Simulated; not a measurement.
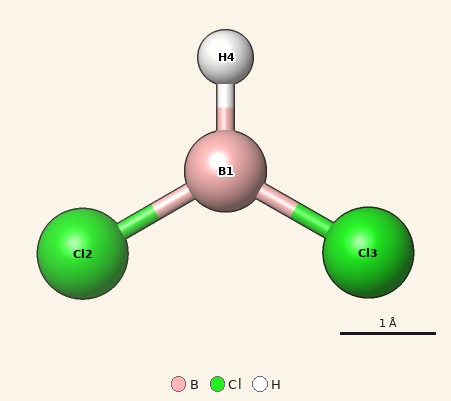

Figure 1. The structure as given in the input (ball-and-stick view, seen on its broad side; atoms are numbered from 1 in the order of the input). Bond lengths as drawn: B–Cl 1.74 Å and B–H 1.20 Å.

## Molecular dynamics, with input and output: BHCl₂ (part 1 of 2)

BHCl₂, computed with RKS r2SCANh-D4/def2-SVP.

One setting was made poor on purpose. It belongs to a series of runs on one base structure; here: dynamics from the start. Figures and captions count atoms from 1; the log counts them from 0 in places.

**Output**
```
Engine: dft, aarch64-unknown-linux-gnu
Functional definition: r2SCANh
  parameter a = 0.1
  parameter k0 = 0.174
  parameter k1 = 0.065
  parameter a1 = 4.9479
  exchange = (1 - a)*r2scan_x(k0 = k0, k1 = k1, a1 = a1) + a*exact_x
  correlation = r2scan_c
560 factors; integrals over basis functions are off by at most 5.0e-4 eV
mean field evaluation 1: about -25729.0043 eV, gradient 1.1e1 eV
mean field evaluation 2: about -25728.9803 eV, gradient 1.2e1 eV
mean field evaluation 4: about -25729.4044 eV, gradient 3.1e-1 eV
mean field evaluation 8: about -25729.4155 eV, gradient 6.5e-3 eV
mean field -25729.41546232 eV, -945.5385782161 hartree, gradient 5.8e-6 eV, S^2 0.000000; 0 other end points of the search recorded, 0 dependent functions left out
the calculation of the forces begins
reference -25729.41546793 eV, -945.5385784224 hartree; 20, 20 occupied and 35, 35 virtual orbitals, 560 factors
md step     0: t =     0.00 fs  T =   500.0 K  F+E_penalty+E_count = -25729.43383051 eV  E_kin = 0.129260 eV  conserved = -25729.30457051 eV  (25 SCF iters)
these checks for a lower state are left out or cut short: starts, cluster_reference, orbital_swaps, neighbouring_geometries, increment
560 factors; integrals over basis functions are off by at most 6.6e-4 eV
mean field evaluation 16: about -25729.3237 eV, gradient 2.7e0 eV
mean field -25729.35597637 eV, -945.5363921476 hartree, gradient 4.2e-6 eV, S^2 0.000000; 0 other end points of the search recorded, 0 dependent functions left out
[... from here on the field's lines of each further geometry are left out, up to the last ...]
md step     1: t =     2.50 fs  T =   339.9 K  F+E_penalty+E_count = -25729.37443108 eV  E_kin = 0.087860 eV  conserved = -25729.28657064 eV  (27 SCF iters, 3 dispersion substeps)
md step     2: t =     5.00 fs  T =   371.9 K  F+E_penalty+E_count = -25729.38426814 eV  E_kin = 0.096152 eV  conserved = -25729.28811576 eV  (27 SCF iters, 3 dispersion substeps)
md step     3: t =     7.50 fs  T =   181.9 K  F+E_penalty+E_count = -25729.34237024 eV  E_kin = 0.047013 eV  conserved = -25729.29535753 eV  (28 SCF iters, 3 dispersion substeps)
md step     4: t =    10.00 fs  T =   122.3 K  F+E_penalty+E_count = -25729.33222348 eV  E_kin = 0.031607 eV  conserved = -25729.30061651 eV  (28 SCF iters, 3 dispersion substeps)
md step     5: t =    12.50 fs  T =   228.9 K  F+E_penalty+E_count = -25729.36930664 eV  E_kin = 0.059176 eV  conserved = -25729.31013084 eV  (28 SCF iters, 3 dispersion substeps)
md step     6: t =    15.00 fs  T =   239.3 K  F+E_penalty+E_count = -25729.34817667 eV  E_kin = 0.061854 eV  conserved = -25729.28632300 eV  (28 SCF iters, 3 dispersion substeps)
md step     7: t =    17.50 fs  T =   353.0 K  F+E_penalty+E_count = -25729.38022429 eV  E_kin = 0.091246 eV  conserved = -25729.28897812 eV  (27 SCF iters, 3 dispersion substeps)
md step     8: t =    20.00 fs  T =   446.8 K  F+E_penalty+E_count = -25729.38365816 eV  E_kin = 0.115496 eV  conserved = -25729.26816205 eV  (27 SCF iters, 3 dispersion substeps)
md step     9: t =    22.50 fs  T =   264.4 K  F+E_penalty+E_count = -25729.37647518 eV  E_kin = 0.068364 eV  conserved = -25729.30811087 eV  (28 SCF iters, 3 dispersion substeps)
md step    10: t =    25.00 fs  T =   171.2 K  F+E_penalty+E_count = -25729.36471867 eV  E_kin = 0.044266 eV  conserved = -25729.32045237 eV  (28 SCF iters, 3 dispersion substeps)
md step    11: t =    27.50 fs  T =   255.0 K  F+E_penalty+E_count = -25729.32274631 eV  E_kin = 0.065912 eV  conserved = -25729.25683431 eV  (27 SCF iters, 3 dispersion substeps)
md step    12: t =    30.00 fs  T =   170.2 K  F+E_penalty+E_count = -25729.32636594 eV  E_kin = 0.044008 eV  conserved = -25729.28235803 eV  (27 SCF iters, 3 dispersion substeps)
md step    13: t =    32.50 fs  T =   294.6 K  F+E_penalty+E_count = -25729.35544021 eV  E_kin = 0.076152 eV  conserved = -25729.27928859 eV  (27 SCF iters, 3 dispersion substeps)
md step    14: t =    35.00 fs  T =   124.9 K  F+E_penalty+E_count = -25729.35240375 eV  E_kin = 0.032300 eV  conserved = -25729.32010352 eV  (28 SCF iters, 3 dispersion substeps)
md step    15: t =    37.50 fs  T =   158.5 K  F+E_penalty+E_count = -25729.34373791 eV  E_kin = 0.040968 eV  conserved = -25729.30277018 eV  (28 SCF iters, 3 dispersion substeps)
md step    16: t =    40.00 fs  T =   439.7 K  F+E_penalty+E_count = -25729.34413603 eV  E_kin = 0.113666 eV  conserved = -25729.23046954 eV  (27 SCF iters, 3 dispersion substeps)
md step    17: t =    42.50 fs  T =   284.5 K  F+E_penalty+E_count = -25729.35529288 eV  E_kin = 0.073560 eV  conserved = -25729.28173263 eV  (28 SCF iters, 3 dispersion substeps)
md step    18: t =    45.00 fs  T =   393.4 K  F+E_penalty+E_count = -25729.39861242 eV  E_kin = 0.101709 eV  conserved = -25729.29690325 eV  (24 SCF iters, 3 dispersion substeps)
md step    19: t =    47.50 fs  T =   279.6 K  F+E_penalty+E_count = -25729.37713602 eV  E_kin = 0.072270 eV  conserved = -25729.30486641 eV  (28 SCF iters, 3 dispersion substeps)
md step    20: t =    50.00 fs  T =   304.6 K  F+E_penalty+E_count = -25729.36624259 eV  E_kin = 0.078733 eV  conserved = -25729.28750945 eV  (28 SCF iters, 3 dispersion substeps)
md step    21: t =    52.50 fs  T =   441.8 K  F+E_penalty+E_count = -25729.37064967 eV  E_kin = 0.114225 eV  conserved = -25729.25642455 eV  (27 SCF iters, 3 dispersion substeps)
md step    22: t =    55.00 fs  T =   216.7 K  F+E_penalty+E_count = -25729.34531008 eV  E_kin = 0.056028 eV  conserved = -25729.28928209 eV  (28 SCF iters, 3 dispersion substeps)
md step    23: t =    57.50 fs  T =   295.0 K  F+E_penalty+E_count = -25729.37057833 eV  E_kin = 0.076263 eV  conserved = -25729.29431547 eV  (28 SCF iters, 3 dispersion substeps)
md step    24: t =    60.00 fs  T =   298.2 K  F+E_penalty+E_count = -25729.33857797 eV  E_kin = 0.077103 eV  conserved = -25729.26147544 eV  (27 SCF iters, 3 dispersion substeps)
md step    25: t =    62.50 fs  T =   340.0 K  F+E_penalty+E_count = -25729.37179276 eV  E_kin = 0.087891 eV  conserved = -25729.28390177 eV  (28 SCF iters, 3 dispersion substeps)
md step    26: t =    65.00 fs  T =   316.1 K  F+E_penalty+E_count = -25729.39848767 eV  E_kin = 0.081719 eV  conserved = -25729.31676859 eV  (28 SCF iters, 3 dispersion substeps)
md step    27: t =    67.50 fs  T =   329.0 K  F+E_penalty+E_count = -25729.35847849 eV  E_kin = 0.085052 eV  conserved = -25729.27342621 eV  (27 SCF iters, 3 dispersion substeps)
md step    28: t =    70.00 fs  T =   448.2 K  F+E_penalty+E_count = -25729.39308752 eV  E_kin = 0.115859 eV  conserved = -25729.27722898 eV  (28 SCF iters, 3 dispersion substeps)
md step    29: t =    72.50 fs  T =   413.1 K  F+E_penalty+E_count = -25729.35395802 eV  E_kin = 0.106784 eV  conserved = -25729.24717353 eV  (27 SCF iters, 3 dispersion substeps)
md step    30: t =    75.00 fs  T =   330.7 K  F+E_penalty+E_count = -25729.37000942 eV  E_kin = 0.085491 eV  conserved = -25729.28451882 eV  (28 SCF iters, 3 dispersion substeps)
md step    31: t =    77.50 fs  T =    72.3 K  F+E_penalty+E_count = -25729.33173981 eV  E_kin = 0.018679 eV  conserved = -25729.31306054 eV  (28 SCF iters, 3 dispersion substeps)
md step    32: t =    80.00 fs  T =   376.1 K  F+E_penalty+E_count = -25729.25055505 eV  E_kin = 0.097218 eV  conserved = -25729.15333668 eV  (27 SCF iters, 3 dispersion substeps)
md step    33: t =    82.50 fs  T =   346.3 K  F+E_penalty+E_count = -25729.32631072 eV  E_kin = 0.089533 eV  conserved = -25729.23677803 eV  (28 SCF iters, 3 dispersion substeps)
md step    34: t =    85.00 fs  T =   304.1 K  F+E_penalty+E_count = -25729.35074758 eV  E_kin = 0.078606 eV  conserved = -25729.27214198 eV  (27 SCF iters, 3 dispersion substeps)
md step    35: t =    87.50 fs  T =   354.5 K  F+E_penalty+E_count = -25729.39885756 eV  E_kin = 0.091640 eV  conserved = -25729.30721796 eV  (27 SCF iters, 3 dispersion substeps)
md step    36: t =    90.00 fs  T =   358.9 K  F+E_penalty+E_count = -25729.30465787 eV  E_kin = 0.092770 eV  conserved = -25729.21188772 eV  (25 SCF iters, 3 dispersion substeps)
md step    37: t =    92.50 fs  T =  1816.6 K  F+E_penalty+E_count = -25729.19766682 eV  E_kin = 0.469618 eV  conserved = -25728.72804902 eV  (43 SCF iters, 3 dispersion substeps)
md step    38: t =    95.00 fs  T =   872.8 K  F+E_penalty+E_count = -25729.32586751 eV  E_kin = 0.225639 eV  conserved = -25729.10022885 eV  (28 SCF iters, 5 dispersion substeps)
md step    39: t =    97.50 fs  T =   269.9 K  F+E_penalty+E_count = -25729.35111654 eV  E_kin = 0.069787 eV  conserved = -25729.28132935 eV  (28 SCF iters, 5 dispersion substeps)
the calculation of the forces begins
reference -25729.32026783 eV, -945.5350798831 hartree; 20, 20 occupied and 35, 35 virtual orbitals, 560 factors
560 factors; integrals over basis functions are off by at most 4.3e-4 eV
mean field -25729.32026226 eV, -945.5350796784 hartree, gradient 5.7e-6 eV, S^2 0.000000; 1 other end points of the search recorded, 0 dependent functions left out
the calculation of the forces begins
reference -25729.32026783 eV, -945.5350798831 hartree; 20, 20 occupied and 35, 35 virtual orbitals, 560 factors
md step    40: t =   100.00 fs  T =    84.2 K  F+E_penalty+E_count = -25729.33867497 eV  E_kin = 0.021762 eV  conserved = -25729.31691301 eV  (25 SCF iters, 5 dispersion substeps)
```

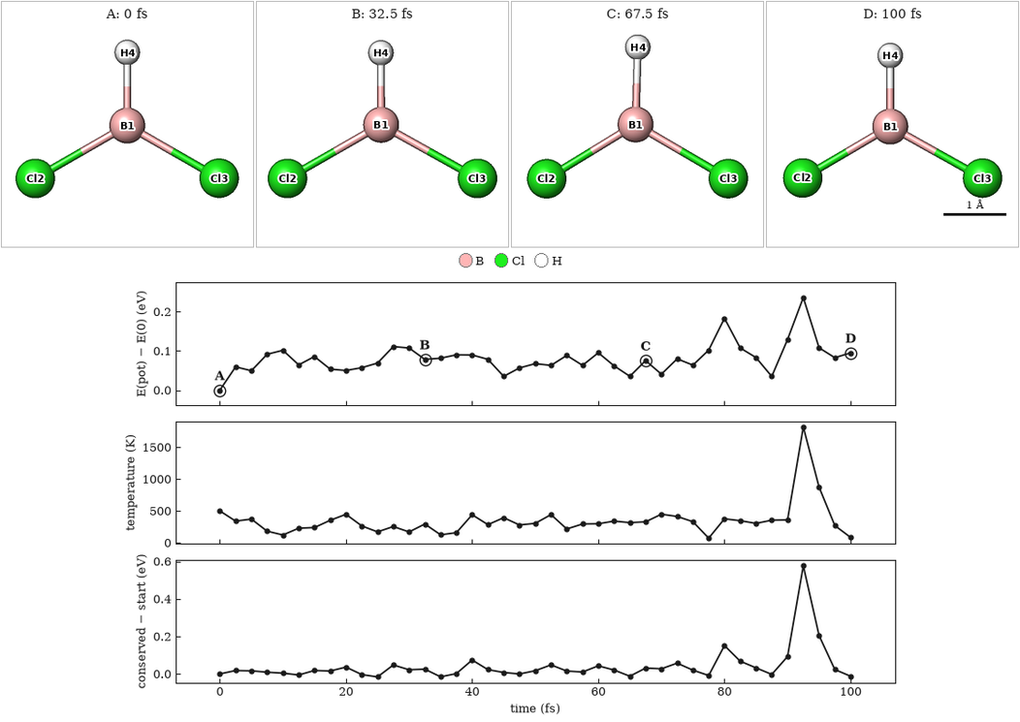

Figure 2. Frames of the molecular dynamics (ball-and-stick, seen on its broad side) above the curves, on which the letters mark them. The trajectory kept here has 41 frames over 100 fs. The temperature starts at 500 K, ranges from 72 to 1817 K and averages 409 K over the second half. The potential energy ends 0.095 eV above its first value. The conserved quantity stays within 0.59 eV. After an unweighted best fit of the last frame on the first, the root-mean-square displacement is 0.04 Å.

```
Total energy: -25729.33868054 eV, -945.5357565376 hartree
Atom 0 at     0.028457    -0.000969     0.055788 Å, force     0.545142     0.024945    -1.479452 eV/Å
Atom 1 at     0.037137     0.000059     1.722287 Å, force    -0.009474    -0.008338     2.240075 eV/Å
Atom 2 at     1.519426     0.000071    -0.836772 Å, force     0.269766    -0.008742    -0.230047 eV/Å
Atom 3 at    -0.978931     0.005802    -0.524665 Å, force    -0.805434    -0.007865    -0.530576 eV/Å
Dipole moment:    -0.093894    -0.000896     0.030308 e Å
```

**Trajectory as extended XYZ (Å, eV, eV/Å), 41 frames, from step=0 to step=40**
```
4
Properties=species:S:1:pos:R:3:forces:R:3 step=0 time_fs=0.0 energy=-25729.43383 temperature=500.0
B     0.0298    0.0000    0.0172    0.0058   0.0000   0.0034
Cl    0.0225    0.0000    1.7588    0.0026   0.0000  -0.0030
Cl    1.5344    0.0000   -0.8599   -0.0013   0.0000   0.0038
H    -1.0064    0.0000   -0.5811   -0.0071   0.0000  -0.0041
4
Properties=species:S:1:pos:R:3:forces:R:3 step=1 time_fs=2.5 energy=-25729.37443 temperature=339.9
B     0.0590   -0.0006    0.0248   -1.6911   0.0163  -0.7464
Cl    0.0188    0.0000    1.7608    0.0334  -0.0038   0.0701
Cl    1.5293    0.0000   -0.8624    0.6252  -0.0039  -0.1817
H    -1.0098    0.0025   -0.6438    1.0326  -0.0086   0.8580
4
Properties=species:S:1:pos:R:3:forces:R:3 step=2 time_fs=5.0 energy=-25729.38427 temperature=371.9
B     0.0772   -0.0010    0.0276   -1.4492   0.0268  -0.3131
Cl    0.0151    0.0001    1.7629    0.0701  -0.0070   0.0739
Cl    1.5255    0.0001   -0.8653    1.1314  -0.0073  -0.3274
H    -0.9411    0.0045   -0.6465    0.2477  -0.0126   0.5665
4
Properties=species:S:1:pos:R:3:forces:R:3 step=3 time_fs=7.5 energy=-25729.34237 temperature=181.9
B     0.0882   -0.0013    0.0292   -0.3088   0.0269   0.6524
Cl    0.0116    0.0001    1.7651    0.1125  -0.0095   0.0631
Cl    1.5236    0.0001   -0.8688    1.4465  -0.0100  -0.4054
H    -0.8666    0.0057   -0.6211   -1.2502  -0.0074  -0.3101
4
Properties=species:S:1:pos:R:3:forces:R:3 step=4 time_fs=10.0 energy=-25729.33222 temperature=122.3
B     0.0970   -0.0015    0.0341   -0.3971   0.0305   0.6382
Cl    0.0082    0.0001    1.7675    0.1650  -0.0109   0.1148
Cl    1.5240    0.0001   -0.8729    1.5170  -0.0114  -0.4072
H    -0.8594    0.0065   -0.6115   -1.2848  -0.0082  -0.3458
4
Properties=species:S:1:pos:R:3:forces:R:3 step=5 time_fs=12.5 energy=-25729.36931 temperature=228.9
B     0.1014   -0.0015    0.0410   -1.3333   0.0373  -0.1093
Cl    0.0052    0.0001    1.7701    0.2267  -0.0108   0.2095
Cl    1.5271    0.0001   -0.8777    1.3127  -0.0111  -0.3129
H    -0.9056    0.0067   -0.6070   -0.2062  -0.0155   0.2126
4
Properties=species:S:1:pos:R:3:forces:R:3 step=6 time_fs=15.0 energy=-25729.34818 temperature=239.3
B     0.0999   -0.0013    0.0481   -2.1755   0.0378  -0.8959
Cl    0.0025    0.0001    1.7730    0.2843  -0.0091   0.2995
Cl    1.5323    0.0001   -0.8830    0.8883  -0.0091  -0.1249
H    -0.9785    0.0059   -0.5992    1.0029  -0.0195   0.7213
4
Properties=species:S:1:pos:R:3:forces:R:3 step=7 time_fs=17.5 energy=-25729.38022 temperature=353.0
B     0.0870   -0.0009    0.0509   -1.5487   0.0260  -0.8596
Cl    0.0003    0.0001    1.7764    0.3318  -0.0066   0.3113
Cl    1.5390    0.0001   -0.8886    0.3316  -0.0065   0.1367
H    -0.9985    0.0042   -0.5551    0.8852  -0.0129   0.4116
4
Properties=species:S:1:pos:R:3:forces:R:3 step=8 time_fs=20.0 energy=-25729.38366 temperature=446.8
B     0.0653   -0.0003    0.0485    0.7420   0.0074   0.1194
Cl   -0.0013    0.0000    1.7804    0.3714  -0.0028   0.2202
Cl    1.5462    0.0000   -0.8938   -0.2621  -0.0026   0.4012
H    -0.9639    0.0017   -0.4823   -0.8512  -0.0020  -0.7409
4
Properties=species:S:1:pos:R:3:forces:R:3 step=9 time_fs=22.5 energy=-25729.37648 temperature=264.4
B     0.0494    0.0003    0.0479    0.9184  -0.0058   0.0194
Cl   -0.0023    0.0000    1.7846    0.3818   0.0020   0.0949
Cl    1.5531    0.0000   -0.8984   -0.7226   0.0019   0.5986
H    -0.9989   -0.0011   -0.4637   -0.5776   0.0018  -0.7129
```

Timing: the r2SCANh-D4/def2-SVP dynamics run behind this (4 atoms in its input) took 90 s (wall time) on one thread of Arm Neoverse V2, with a peak memory of 0.11 GiB. Launch command: `dft run input.yaml --threads 1 --pin off --max-ram 2048MiB --backend cpu --events-out ev --progress --plain --runs-dir out`. The host was shared, and the program was a development build.
